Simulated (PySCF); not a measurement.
## Electronic structure of C4H5FO3Si in real space

Input

```
{"job": {"kind": "nmr", "xc": "PBE0", "basis": "pcSseg-1"}, "charge": 0, "multiplicity": 1}
O      3.073496    -0.630522    -0.710546
C      2.687888     0.097561     0.149883
O      1.437159     0.479069     0.380707
C      0.404841    -0.091265    -0.426682
C     -0.625543     0.963344    -0.692665
C     -1.803191     0.694655    -0.143001
F     -2.858827     1.513065    -0.252624
Si    -1.712681    -0.968253     0.764404
O     -0.160553    -1.158752     0.255426
H      3.337616     0.594301     0.889748
H      0.870423    -0.473716    -1.348217
H     -0.351211     1.837854    -1.256449
H     -2.505844    -2.024505     0.155497
H     -1.794251    -0.833309     2.212353
```

Launched as:

```sh
OMP_NUM_THREADS=1 python probes_run.py task.json out
```

Geometry: GFN2-xTB.

Method: PySCF 2.14.0, PBE0/pcSseg-1, SCF density, gas phase, non-relativistic.

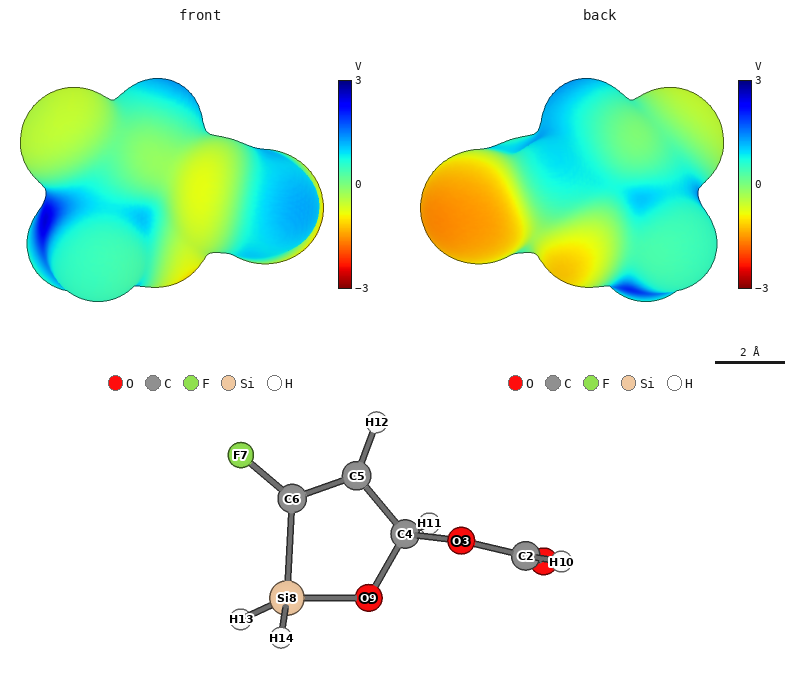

Figure 1. The molecular electrostatic potential painted on the density surface at 0.002 e/bohr³, seen from the front and from behind; the colour scale runs from red (negative) to blue (positive). The bare structure is drawn below in the same view.

Where is the surface potential most negative and most positive?

The most negative region (about −1.6 V) lies over O1, the most positive (about +2.3 V) over Si8. O1 is a likely acceptor of a hydrogen bond.

What dipole moment does the calculation give?

Its dipole moment is 1.84 D.

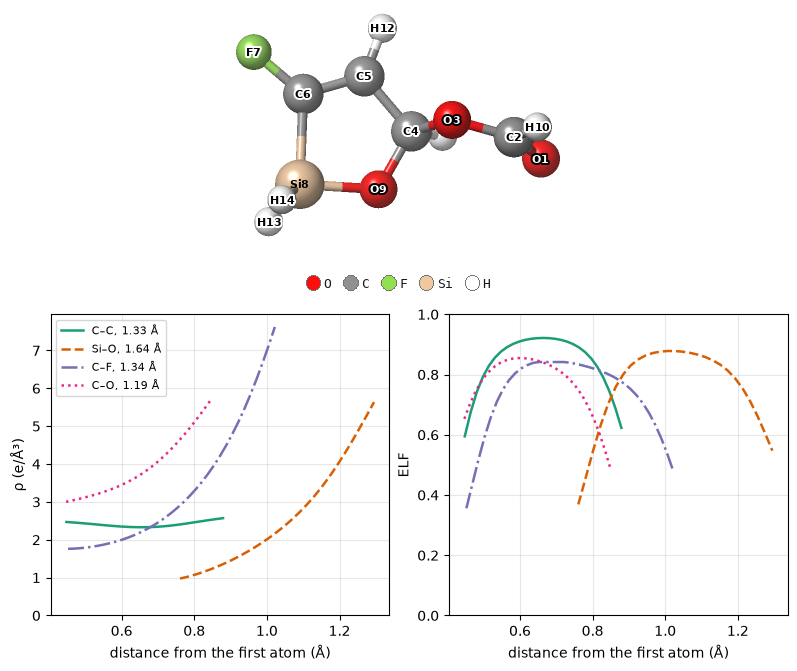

Figure 2. Electron density and electron localisation function along straight lines between neighbouring atoms. The curves leave out the atomic cores. The structure is drawn too.

What kind of bonding do the profiles show?

C–C (1.33 Å): ρ is about 2.3 e/Å³ halfway; the ELF peaks at about 0.90 between the atoms: a multiple bond.
Si–O (1.64 Å): ρ at the midpoint is about 1.1 e/Å³; the ELF peaks at about 0.90 between the atoms (a shared but strongly polarised pair).
C–F (1.34 Å): the density is about 2.3 e/Å³ at the midpoint; the ELF peaks at about 0.85 between the atoms, as expected for a shared but strongly polarised pair.
C–O (1.19 Å): the density is about 3.4 e/Å³ at the midpoint; the ELF peaks at about 0.85 between the atoms (a multiple bond).

The PBE0/pcSseg-1 NMR shielding run behind this (14 atoms in its input) took 42 s of wall time on one thread of Arm Neoverse V1, with a peak memory of 0.82 GiB. The host was shared with other jobs.
